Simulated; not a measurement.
# MgPd: one candidate structure, part 2 of 3

Where does MgPd go from the start given, litharge type (P4/nmm, No. 129)?

DFT PBE, scalar-relativistic, plane waves, PAW.

## 3. Rough relaxation on the coarse mesh

Input file input.yaml:

```yaml
crystal:
  lattice:
    - [3.7037497373, 0.0, 0.0]
    - [0.0, 3.7037497373, 0.0]
    - [0.0, 0.0, 4.6800098582]
  atoms:
    - { symbol: Mg, position: [0.0, 0.5, 0.2351] }
    - { symbol: Mg, position: [0.5, 0.0, 0.7649] }
    - { symbol: Pd, position: [0.0, 0.0, 0.0] }
    - { symbol: Pd, position: [0.5, 0.5, 0.0] }
basis:
  ecutwfc: 420
kpoints:
  mp_grid: { grid: [6, 6, 4] }
hamiltonian:
  xc: pbe
scf:
  occupations: { method: gaussian, width: 0.1 }
  lower_state_search: "off"
output:
  forces: true
  stress: true
  eigenvalues: true
relax:
  adjacent_minimum: "off"
  f_tol: 0.04
  max_steps: 70
  cell: { stress_tol: 0.4 }
```

The run is started by

```sh
$ dft run input.yaml --threads 1 --pin off --max-ram 2560MiB --backend cpu --events-out ev --progress --plain --runs-dir out
```

The log of the run:

```text
Warning: RAYON_NUM_THREADS=1 ignored (pool sized by the plan → 1); use --threads N
Engine: dft, x86_64-unknown-linux-gnu
Pseudopotentials: kind: paw
Pseudopotential: Mg, paw, valence charge 10, recommended cutoff 420 eV (normal), Mg.paw
Pseudopotential: Pd, paw, valence charge 18, recommended cutoff 420 eV (normal), Pd.paw
Functional definition: PBE
  parameter kappa = 0.804
  parameter beta = 0.06672455060314922
  exchange = pbe_x(kappa = kappa, mu = beta*pi^2/3)
  correlation = pbe_c(beta = beta)
Crystal: 4 atoms, lattice volume = 64.199 Å³
Basis set: ecut = 420 eV, 1231 PW (Γ), exchange–correlation on 50×50×64 points (8 copies of the dense FFT grid, shifted against one another)
Bands: 34, of which v1, the nominal top of the filled ones, is band 28 counted from 1 (27 counted from 0)
Symmetry: 16 space group operations
Space group: P4/nmm (ITA 129), of the structure as read, at distance tolerance 4.0e-5 Å
k-points: 30 of 144
Non-local potential: Mg, projectors of the file, l = 0: 3, l = 1: 2, l = 2: 1
Non-local potential: Pd, projectors of the file, l = 0: 2, l = 1: 2, l = 2: 2, l = 3: 1
PAW form: soft (Blöchl's): semilocal exchange-correlation on the pseudo side does not see the compensation charge
PAW one-centre angular grid: Mg, 110 points (default); XC on 64 Gauss nodes
PAW one-centre angular grid: Pd, 590 points (default); XC on 64 Gauss nodes
Initial density: superposition of atomic densities (neutral atoms: chi_scale 0, normalization atom), corrected by the library's trained network
Initial wavefunctions: pseudopotential atomic-orbital guess
Functional: x = pbe(κ = 0.804, μ = 0.2195149727645171), c = pbe(β = 0.06672455060314922)
SCF iter   1: F=—  HF=-17788.139074 eV  |F-HF|=—  |Δ(HF+E_count)|=         —  Δρ=9.39e-3  dr2=9.77e-2  ethr=1.77e-3  ⟨swp⟩=5.7  Hψ=4031  notcnv=0  defer=2
preconditioner: auto → Resta (q_TF=auto, 2.667 Å⁻¹)  ε∞=7.6  [insulator: Δε(μ)=0.175 eV  Ē_g=8.871 eV  σ=0.100 eV  W_gap=0.55  n_scr=18 (ndim 8)  ℏωp=22.7 eV  f_vac=0.001  D(μ)=1.54/eV (n_scr^D=6)  ε∞_Penn≈7.6]
SCF iter   2: F=—  HF=-17788.121001 eV  |F-HF|=—  |Δ(HF+E_count)|=   1.81e-2  Δρ=3.48e-3  dr2=1.19e-2  ethr=1.74e-4  ⟨swp⟩=2.1  Hψ=1463  notcnv=0  defer=15
preconditioner: auto → Kerker (q_TF=auto, 2.667 Å⁻¹)  [metal: Δε(μ)=0.035 eV  Ē_g=8.757 eV  σ=0.100 eV  W_gap=0.19  n_scr=18 (ndim 8)  ℏωp=22.7 eV  f_vac=0.000  D(μ)=1.60/eV (n_scr^D=6)]
SCF iter   3: F=—  HF=-17788.118717 eV  |F-HF|=—  |Δ(HF+E_count)|=   2.28e-3  Δρ=1.61e-3  dr2=3.88e-3  ethr=2.13e-5  ⟨swp⟩=1.2  Hψ=986  notcnv=0  defer=15
SCF iter   4: F=—  HF=-17788.117732 eV  |F-HF|=—  |Δ(HF+E_count)|=   9.85e-4  Δρ=3.53e-4  dr2=9.10e-5  ethr=6.93e-6  ⟨swp⟩=2.1  Hψ=1197  notcnv=0  defer=15
SCF iter   5: F=—  HF=-17788.117691 eV  |F-HF|=—  |Δ(HF+E_count)|=   4.06e-5  Δρ=8.37e-5  dr2=9.57e-6  ethr=1.62e-7  ⟨swp⟩=2.0  Hψ=1219  notcnv=0  defer=15
SCF iter   6: F=—  HF=-17788.117690 eV  |F-HF|=—  |Δ(HF+E_count)|=   8.53e-7  Δρ=2.93e-5  dr2=4.30e-7  ethr=1.71e-8  ⟨swp⟩=2.2  Hψ=1298  notcnv=0  defer=17
SCF iter   7: F=-17788.117690 eV  HF=-17788.117690 eV  |F-HF|=9.81e-9  |Δ(HF+E_count)|=   1.63e-7  Δρ=6.76e-6  dr2=2.20e-8  ethr=1.79e-10  ⟨swp⟩=8.4  Hψ=4259  notcnv=0
SCF 1 converged in 7 iterations: F = -17788.117690 eV  dr2 = 2.20e-8
relax step   1: F+E_penalty+E_count = -17788.11769038 eV  Δ(F+E_penalty+E_count) = +0.000e0 eV  max|allowed force component| = 8.524e0 eV/Å  Δτ_max = 0.0000 Å  P = +64.819 GPa  Ω = 64.199 Å³  (7 SCF iters, dr2 threshold 1.00e-7 eV, accepted)
Crystal: 4 atoms, lattice volume = 71.070 Å³
Basis set: ecut = 420 eV, 1399 PW (Γ), exchange–correlation on 50×50×64 points (8 copies of the dense FFT grid, shifted against one another)
Initial density: handed on by an earlier stage of this run
Initial wavefunctions: those handed on with the density
iter 1 solved again at ethr=2.02e-4 eV; its pass at ethr=3.10e-3 eV (dr2=1.13e-1 eV) is discarded
SCF iter   1: F=—  HF=-17792.226507 eV  |F-HF|=—  |Δ(HF+E_count)|=         —  Δρ=1.38e-2  dr2=1.12e-1  ethr=2.02e-4  ⟨swp⟩=1.0  Hψ=5510  notcnv=0
preconditioner: auto → Kerker (q_TF=auto, 2.622 Å⁻¹)  [metal: Δε(μ)=0.100 eV  Ē_g=7.585 eV  σ=0.100 eV  W_gap=0.42  n_scr=18 (ndim 8)  ℏωp=21.6 eV  f_vac=0.000  D(μ)=1.97/eV (n_scr^D=14)]
SCF iter   2: F=—  HF=-17792.213342 eV  |F-HF|=—  |Δ(HF+E_count)|=   1.32e-2  Δρ=7.47e-3  dr2=3.75e-2  ethr=1.99e-4  ⟨swp⟩=1.2  Hψ=1028  notcnv=0
SCF iter   3: F=—  HF=-17792.205521 eV  |F-HF|=—  |Δ(HF+E_count)|=   7.82e-3  Δρ=2.41e-3  dr2=7.78e-3  ethr=6.70e-5  ⟨swp⟩=2.0  Hψ=1629  notcnv=0
SCF iter   4: F=—  HF=-17792.204097 eV  |F-HF|=—  |Δ(HF+E_count)|=   1.42e-3  Δρ=7.69e-4  dr2=7.81e-4  ethr=1.39e-5  ⟨swp⟩=2.3  Hψ=1343  notcnv=0
SCF iter   5: F=—  HF=-17792.203919 eV  |F-HF|=—  |Δ(HF+E_count)|=   1.78e-4  Δρ=2.14e-4  dr2=5.40e-5  ethr=1.40e-6  ⟨swp⟩=2.4  Hψ=1478  notcnv=0
SCF iter   6: F=—  HF=-17792.203874 eV  |F-HF|=—  |Δ(HF+E_count)|=   4.50e-5  Δρ=8.19e-5  dr2=7.18e-6  ethr=9.65e-8  ⟨swp⟩=2.0  Hψ=1643  notcnv=0
SCF iter   7: F=—  HF=-17792.203875 eV  |F-HF|=—  |Δ(HF+E_count)|=   1.24e-6  Δρ=2.92e-5  dr2=8.99e-7  ethr=1.28e-8  ⟨swp⟩=2.2  Hψ=1297  notcnv=0
SCF iter   8: F=-17792.203875 eV  HF=-17792.203875 eV  |F-HF|=9.39e-9  |Δ(HF+E_count)|=   8.05e-8  Δρ=5.59e-6  dr2=2.02e-8  ethr=7.14e-10  ⟨swp⟩=5.3  Hψ=3878  notcnv=0
SCF 2 converged in 8 iterations: F = -17792.203875 eV  dr2 = 2.02e-8
relax step   2: F+E_penalty+E_count = -17792.20387496 eV  Δ(F+E_penalty+E_count) = -4.086e0 eV  max|allowed force component| = 4.446e0 eV/Å  Δτ_max = 0.1516 Å  P = +26.884 GPa  Ω = 71.070 Å³  energy of the carried Pulay correction = -2.481e-3 eV  (8 SCF iters, dr2 threshold 4.00e-7 eV, accepted)
Crystal: 4 atoms, lattice volume = 73.639 Å³
Basis set: ecut = 420 eV, 1471 PW (Γ), exchange–correlation on 50×50×64 points (8 copies of the dense FFT grid, shifted against one another)
iter 1 solved again at ethr=6.38e-4 eV; its pass at ethr=3.10e-3 eV (dr2=3.58e-1 eV) is discarded
SCF iter   1: F=—  HF=-17793.941104 eV  |F-HF|=—  |Δ(HF+E_count)|=         —  Δρ=1.73e-2  dr2=3.57e-1  ethr=6.38e-4  ⟨swp⟩=1.0  Hψ=5555  notcnv=0
preconditioner: auto → Resta (q_TF=auto, 2.607 Å⁻¹)  ε∞=10.3  [insulator: Δε(μ)=0.182 eV  Ē_g=6.955 eV  σ=0.100 eV  W_gap=0.52  n_scr=18 (ndim 8)  ℏωp=21.2 eV  f_vac=0.000  D(μ)=1.66/eV (n_scr^D=6)  ε∞_Penn≈10.3]
SCF iter   2: F=—  HF=-17793.885541 eV  |F-HF|=—  |Δ(HF+E_count)|=   5.56e-2  Δρ=9.57e-3  dr2=1.34e-1  ethr=6.38e-4  ⟨swp⟩=2.0  Hψ=1144  notcnv=0
preconditioner: auto → Kerker (q_TF=auto, 2.607 Å⁻¹)  [metal: Δε(μ)=0.005 eV  Ē_g=7.028 eV  σ=0.100 eV  W_gap=0.03  n_scr=18 (ndim 8)  ℏωp=21.2 eV  f_vac=0.000  D(μ)=1.70/eV (n_scr^D=6)]
SCF iter   3: F=—  HF=-17793.852036 eV  |F-HF|=—  |Δ(HF+E_count)|=   3.35e-2  Δρ=1.46e-3  dr2=1.37e-3  ethr=2.40e-4  ⟨swp⟩=2.0  Hψ=1729  notcnv=0
SCF iter   4: F=—  HF=-17793.851726 eV  |F-HF|=—  |Δ(HF+E_count)|=   3.10e-4  Δρ=3.68e-4  dr2=1.73e-4  ethr=2.45e-6  ⟨swp⟩=1.6  Hψ=1207  notcnv=0
SCF iter   5: F=—  HF=-17793.851715 eV  |F-HF|=—  |Δ(HF+E_count)|=   1.09e-5  Δρ=1.14e-4  dr2=1.40e-5  ethr=3.08e-7  ⟨swp⟩=1.8  Hψ=1144  notcnv=0
SCF iter   6: F=—  HF=-17793.851715 eV  |F-HF|=—  |Δ(HF+E_count)|=   5.52e-7  Δρ=3.88e-5  dr2=1.12e-6  ethr=2.50e-8  ⟨swp⟩=2.0  Hψ=1265  notcnv=0
SCF iter   7: F=-17793.851714 eV  HF=-17793.851714 eV  |F-HF|=6.50e-8  |Δ(HF+E_count)|=   8.01e-9  Δρ=1.64e-5  dr2=1.47e-7  ethr=7.14e-10  ⟨swp⟩=5.9  Hψ=4119  notcnv=0
SCF 3 converged in 7 iterations: F = -17793.851714 eV  dr2 = 1.47e-7
relax step   3: F+E_penalty+E_count = -17793.85171443 eV  Δ(F+E_penalty+E_count) = -1.648e0 eV  max|allowed force component| = 2.381e0 eV/Å  Δτ_max = 0.1945 Å  P = +10.327 GPa  Ω = 73.639 Å³  energy of the carried Pulay correction = -3.346e-3 eV  (7 SCF iters, dr2 threshold 4.00e-7 eV, accepted)
[... from here on, the SCF cycles and remarks between the steps are left out ...]
relax step   4: F+E_penalty+E_count = -17794.63286255 eV  Δ(F+E_penalty+E_count) = -7.811e-1 eV  max|allowed force component| = 1.439e0 eV/Å  Δτ_max = 0.1725 Å  P = +2.790 GPa  Ω = 73.258 Å³  energy of the carried Pulay correction = -3.220e-3 eV  (7 SCF iters, dr2 threshold 4.00e-7 eV, accepted)
relax step   5: F+E_penalty+E_count = -17795.13139572 eV  Δ(F+E_penalty+E_count) = -4.985e-1 eV  max|allowed force component| = 1.098e0 eV/Å  Δτ_max = 0.1592 Å  P = +0.423 GPa  Ω = 70.772 Å³  energy of the carried Pulay correction = -2.379e-3 eV  (7 SCF iters, dr2 threshold 4.00e-7 eV, accepted)
relax step   6: F+E_penalty+E_count = -17795.56132745 eV  Δ(F+E_penalty+E_count) = -4.299e-1 eV  max|allowed force component| = 9.027e-1 eV/Å  Δτ_max = 0.1544 Å  P = -0.033 GPa  Ω = 67.892 Å³  energy of the carried Pulay correction = -1.366e-3 eV  (7 SCF iters, dr2 threshold 4.00e-7 eV, accepted)
relax step   7: F+E_penalty+E_count = -17795.92359348 eV  Δ(F+E_penalty+E_count) = -3.623e-1 eV  max|allowed force component| = 7.382e-1 eV/Å  Δτ_max = 0.1348 Å  P = +0.451 GPa  Ω = 65.400 Å³  energy of the carried Pulay correction = -4.525e-4 eV  (6 SCF iters, dr2 threshold 4.00e-7 eV, accepted)
relax step   8: F+E_penalty+E_count = -17796.14026844 eV  Δ(F+E_penalty+E_count) = -2.167e-1 eV  max|allowed force component| = 5.588e-1 eV/Å  Δτ_max = 0.0894 Å  P = -0.650 GPa  Ω = 64.689 Å³  energy of the carried Pulay correction = -1.855e-4 eV  (6 SCF iters, dr2 threshold 4.00e-7 eV, accepted)
relax step   9: F+E_penalty+E_count = -17796.19282654 eV  Δ(F+E_penalty+E_count) = -5.256e-2 eV  max|allowed force component| = 1.376e-1 eV/Å  Δτ_max = 0.1448 Å  P = +3.533 GPa  Ω = 61.847 Å³  energy of the carried Pulay correction = +9.115e-4 eV  (6 SCF iters, dr2 threshold 4.00e-7 eV, accepted)
relax step  10: F+E_penalty+E_count = -17796.22287508 eV  Δ(F+E_penalty+E_count) = -3.005e-2 eV  max|allowed force component| = 3.324e-3 eV/Å  Δτ_max = 0.0375 Å  P = -0.125 GPa  Ω = 63.918 Å³  energy of the carried Pulay correction = +1.071e-4 eV  (6 SCF iters, dr2 threshold 4.00e-7 eV, accepted)
relax step  11: F+E_penalty+E_count = -17796.25998955 eV  Δ(F+E_penalty+E_count) = -3.711e-2 eV  max|allowed force component| = 3.347e-3 eV/Å  Δτ_max = 0.0000 Å  P = +1.043 GPa  Ω = 63.918 Å³  stress off target by 1.61e0 GPa  SCF on the basis re-selected at this cell (its energy is not comparable with the rows above)  (6 SCF iters)
relax step  12: F+E_penalty+E_count = -17796.26634680 eV  Δ(F+E_penalty+E_count) = -6.357e-3 eV  max|allowed force component| = 6.021e-7 eV/Å  Δτ_max = 0.0011 Å  P = +0.216 GPa  Ω = 64.435 Å³  energy of the carried Pulay correction = -9.803e-5 eV  (6 SCF iters, dr2 threshold 4.00e-7 eV, accepted)
iter 1 solved again at ethr=1.19e-8 eV; its pass at ethr=3.10e-3 eV (dr2=6.65e-6 eV) is discarded
SCF iter   1: F=—  HF=-17796.266292 eV  |F-HF|=—  |Δ(HF+E_count)|=         —  Δρ=1.60e-4  dr2=3.85e-7  ethr=1.19e-8  ⟨swp⟩=4.1  Hψ=6499  notcnv=0
preconditioner: auto → Resta (q_TF=auto, 2.665 Å⁻¹)  ε∞=9.4  [insulator: Δε(μ)=0.446 eV  Ē_g=7.819 eV  σ=0.100 eV  W_gap=0.70  n_scr=18 (ndim 8)  ℏωp=22.7 eV  f_vac=0.000  D(μ)=0.81/eV (n_scr^D=4)  ε∞_Penn≈9.4]
SCF iter   2: F=—  HF=-17796.266416 eV  |F-HF|=—  |Δ(HF+E_count)|=   1.25e-4  Δρ=8.10e-5  dr2=9.73e-8  ethr=6.87e-10  ⟨swp⟩=2.0  Hψ=1573  notcnv=0
iter 3 did not close the SCF: its close was put off for the readings that it lacked (scf_convergence_deferred on its scf_iter line)
SCF iter   3: F=-17796.266431 eV  HF=-17796.266431 eV  |F-HF|=1.04e-9  |Δ(HF+E_count)|=   1.49e-5  Δρ=1.70e-6  dr2=7.84e-10  ethr=1.74e-10  ⟨swp⟩=2.0  Hψ=1344  notcnv=0
iter 4 did not close the SCF: its close was put off for the readings that it lacked (scf_convergence_deferred on its scf_iter line)
SCF iter   4: F=-17796.266431 eV  HF=-17796.266431 eV  |F-HF|=3.75e-10  |Δ(HF+E_count)|=   1.16e-9  Δρ=7.31e-7  dr2=1.64e-10  ethr=1.40e-12  ⟨swp⟩=2.0  Hψ=1542  notcnv=0
iter 5 did not close the SCF: its close was put off for the readings that it lacked (scf_convergence_deferred on its scf_iter line)
SCF iter   5: F=-17796.266431 eV  HF=-17796.266431 eV  |F-HF|=1.09e-11  |Δ(HF+E_count)|=  4.37e-10  Δρ=1.39e-7  dr2=1.87e-11  ethr=1.00e-12  ⟨swp⟩=1.0  Hψ=1020  notcnv=0
SCF iter   6: F=-17796.266431 eV  HF=-17796.266431 eV  |F-HF|=0.00e0  |Δ(HF+E_count)|=    0.00e0  Δρ=3.39e-8  dr2=1.31e-12  ethr=1.00e-12  ⟨swp⟩=1.7  Hψ=2253  notcnv=0
SCF 13 converged in 6 iterations: F = -17796.266431 eV  dr2 = 1.31e-12
relax step  13: F+E_penalty+E_count = -17796.26643140 eV  Δ(F+E_penalty+E_count) = -8.460e-5 eV  max|allowed force component| = 3.667e-7 eV/Å  Δτ_max = 0.0000 Å  P = +0.214 GPa  Ω = 64.435 Å³  stress off target by 3.18e-1 GPa  SCF on the basis re-selected at this cell (its energy is not comparable with the rows above)  (6 SCF iters)
basis re-selected at this cell: Δ(F+E_penalty+E_count) = -8.460e-5 eV, ΔP = -0.002 GPa vs the last step (what re-selecting the basis moved, of the pressure what is left beyond the Pulay correction that the steps carried, after the strain that the cell walked since its last selection, with what the two solves' SCF thresholds leave and, on support functions, any second-order correction that the steps lacked; it is no measure of the basis error at this ecutwfc). This SCF's stress stands 3.18e-1 GPa from its target on what of the cell is left free (relax.cell.stress_tol is 4.00e-1 GPa) and its largest allowed force component is 3.67e-7 eV/Å (relax.f_tol is 4.00e-2 eV/Å): within both
SCF converged after 6 iterations
Free energy (F): -17796.266431 eV
Harris-Foulkes:  -17796.266431 eV  (|F-HF|=0.00e0)
Internal energy: -17796.262391 eV  (E = F + TS)
E sigma→0 (E₀):  -17796.264411 eV
Entropy (-TS):   -0.004040 eV (-1.010 meV/atom)
Fermi energy:    13.099077 eV
--- Per-component energies (eV) ---
  E_band       = -1068.556464
  E_kinetic    = 1183.553939
  E_local      = -7096.032446  (includes V_loc(G=0)·N_el)
  E_nonlocal   = 623.972569
  E_hartree    = 2717.799163
  E_xc         = -397.450016
  E_vxc        = -500.797928  (∫ρ·V_xc dr)
  E_paw        = -8085.217550  (= ΣΔE_a)
  E_vpaw       = -714.851260  (= ΣTr[D̂ρ^β])
  E_aug_tail   = 0.000364  (compensation charges beyond the density's cutoff)
  E_ewald      = -6742.888415
  E_smearing   = -0.004040  (= −TS)
  E_closure    = -0.000000  (closes the sum)
  Σ components = -17796.266431   (vs F -17796.266431, Δ=0.00e0)
--- Forces (eV/Å), atoms counted from 1 ---
  atom   1  Mg     0.00000000    -0.00000000     0.00000037
  atom   2  Mg    -0.00000000     0.00000000    -0.00000037
  atom   3  Pd     0.00000000     0.00000000     0.00000000
  atom   4  Pd    -0.00000000     0.00000000    -0.00000000
  max |Σ_I F_I| component: 0.00e0 eV/Å
--- Stress (GPa, compression-positive) ---
        0.318134      -0.000000      -0.000000
       -0.000000       0.318134       0.000000
       -0.000000       0.000000       0.005230
  P = ⅓ Tr σ = 0.2138 GPa (2.138 kbar)
--- Band table (eV; the first three rows and the last of 30) ---
  k-point 0: bands = ["-71.0555", "-71.0457", "-61.7876", "-61.7833", "-36.8252", "-36.8252", "-36.7994", "-36.7850", "-36.7539", "-36.7539", "-28.5648", "-28.5648", "-28.5362", "-28.5362", "-28.5228", "-28.5179", "5.8183", "8.6879", "9.3067", "9.3725", "10.0693", "10.2741", "10.2741", "11.2414", "11.2414", "11.6630", "12.3725", "13.7789", "13.7789", "16.9858", "17.5186", "19.3946", "21.7320", "21.8889"]
  k-point 1: bands = ["-71.0553", "-71.0455", "-61.7875", "-61.7832", "-36.8244", "-36.8244", "-36.8053", "-36.7908", "-36.7534", "-36.7534", "-28.5653", "-28.5653", "-28.5364", "-28.5364", "-28.5264", "-28.5207", "6.6311", "8.8557", "9.3936", "9.4659", "9.7199", "9.7199", "10.7879", "11.0637", "11.0637", "11.6795", "12.3783", "14.2890", "15.1034", "15.1034", "16.9018", "19.4488", "22.3633", "22.3633"]
  k-point 2: bands = ["-71.0551", "-71.0453", "-61.7874", "-61.7830", "-36.8236", "-36.8236", "-36.8111", "-36.7966", "-36.7529", "-36.7529", "-28.5657", "-28.5657", "-28.5365", "-28.5365", "-28.5300", "-28.5235", "8.1857", "9.0341", "9.1475", "9.3224", "9.3224", "9.4838", "10.8976", "10.8976", "11.6961", "11.7433", "11.9276", "12.3841", "16.6747", "16.9489", "16.9489", "19.5338", "19.7760", "19.7760"]
  k-point 29: bands = ["-71.0501", "-71.0501", "-61.7852", "-61.7852", "-36.8319", "-36.8319", "-36.8045", "-36.8045", "-36.7466", "-36.7466", "-28.5674", "-28.5674", "-28.5337", "-28.5337", "-28.5250", "-28.5250", "8.5808", "8.5808", "9.5521", "9.5521", "10.8412", "10.8412", "11.0468", "11.0468", "11.7172", "11.7172", "12.6722", "12.6722", "13.0614", "13.0614", "15.7194", "15.7194", "17.7930", "17.7930"]
--- Relaxed structure (11 steps of the walk, 11 accepted, 2 SCFs on fresh bases) ---
  F+E_penalty+E_count = -17796.26643140 eV   max|allowed force component| = 3.667e-7 eV/Å   (the final SCF, on the basis selected at the relaxed cell)
  cell:  # Å, volume = 64.4351 Å³
    - [4.2740640732667785, 9.35257955251109e-34, 4.564972641701153e-33]
    - [2.0041241898238055e-33, 4.2740640732667785, -2.4494851208957624e-33]
    - [8.919647233548667e-33, -3.095137448909617e-33, 3.5272846879214326]
  atoms:
    - { symbol: Mg, position: [2.6462844682729864e-33, 0.5, 0.49999997378893657] }
    - { symbol: Mg, position: [0.5, -1.9499798322542922e-35, 0.5000000262110635] }
    - { symbol: Pd, position: [-3.64889935741328e-33, 1.9499798322542925e-35, -2.9653330288394e-18] }
    - { symbol: Pd, position: [0.5, 0.5, -2.9653330288394e-18] }
```

It took 44 s on 1 thread of Intel Xeon Platinum 8375C at 2.90GHz (Ice Lake), shared host; peak memory 0.41 GiB.

Relaxation path:

| step | energy from step 1 (eV/cell) | largest force component (eV/Å) | pressure (GPa) | volume (Å³) |
| --- | --- | --- | --- | --- |
| 1 | 0.0000 | 8.5243 | 64.82 | 64.20 |
| 2 | -4.0862 | 4.4458 | 26.88 | 71.07 |
| 3 | -5.7340 | 2.3806 | 10.33 | 73.64 |
| 4 | -6.5152 | 1.4386 | 2.79 | 73.26 |
| 5 | -7.0137 | 1.0978 | 0.42 | 70.77 |
| 6 | -7.4436 | 0.9027 | -0.03 | 67.89 |
| 7 | -7.8059 | 0.7382 | 0.45 | 65.40 |
| 8 | -8.0226 | 0.5588 | -0.65 | 64.69 |
| 9 | -8.0751 | 0.1376 | 3.53 | 61.85 |
| 10 | -8.1052 | 0.0033 | -0.13 | 63.92 |
| 11 | -8.1423 | 0.0033 | 1.04 | 63.92 |
| 12 | -8.1487 | 0.0000 | 0.22 | 64.44 |
| 13 | -8.1487 | 0.0000 | 0.21 | 64.44 |

Step 1 is the start. Steps 11, 13 each repeat the geometry before them on a plane-wave basis chosen anew, so the energy can jump there without any move.

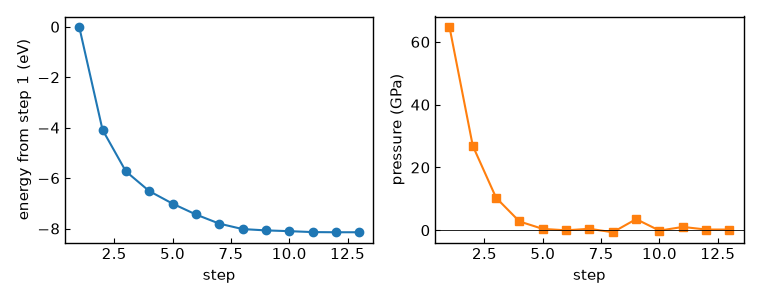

Energy and pressure along the relaxation.

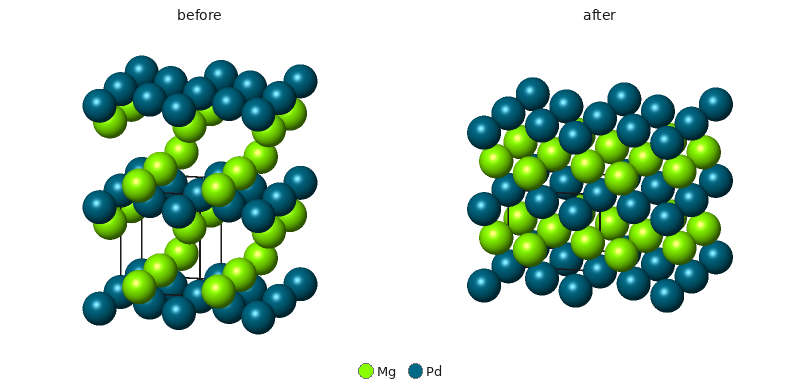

The structure before (left) and after (right) the relaxation, drawn at the same scale.

|  | before | after | change |
| --- | --- | --- | --- |
| a (Å) | 3.704 | 4.274 | +15.4 % |
| b (Å) | 3.704 | 4.274 | +15.4 % |
| c (Å) | 4.680 | 3.527 | -24.6 % |
| volume (Å³/atom) | 16.05 | 16.11 | +0.4 % |
| shortest distance (Å) | 2.154 | 2.771 | +28.6 % |
| space group (0.01 Å) | P4/nmm | P4/mmm | changed |

(Part 2 of 3 ends here.)
